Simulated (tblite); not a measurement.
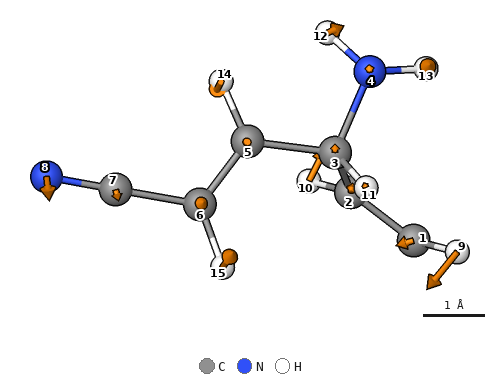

A relaxation of C6H7N2 (multiplicity 2). The starting structure is drawn; orange arrows show the displacements, at their true length. The two geometries are superimposed by the best rigid fit.

A ball-and-stick model, seen at a tilt.

Computed with GFN2-xTB geometry optimisation, gas phase (tblite 0.8.0). 

Atoms of which element are displaced furthest, and by how much?

Answer. Hydrogen: up to 0.87 Å, against 0.45 Å for nitrogen.

What did the optimiser do to the structure, and how much energy did it gain?

Answer. The atom that moves furthest after the best rigid fit is H9 (0.87 Å). By element the largest moves are H 0.87 Å, N 0.45 Å, C 0.33 Å. Some distances before and after: C2–C3 1.488 → 1.594 Å, C1–C2 1.329 → 1.278 Å, C1–H9 1.105 → 1.065 Å, N4–H12 1.052 → 1.013 Å. Among the angles between lasting bonds that change: C2–C1–H9 119.1° → 138.8°, C2–C3–C5 113.0° → 104.8°, N4–C3–C5 105.2° → 112.6°. Among other motions, groups turn about C3–C5 by about 30°, C2–C3 by about 25°, C3–N4 by about 20°. Over 90 geometry steps the energy falls by 59.4 kJ/mol. Cost: 0.41 s on 1 thread of Arm Neoverse V2, on a shared host.
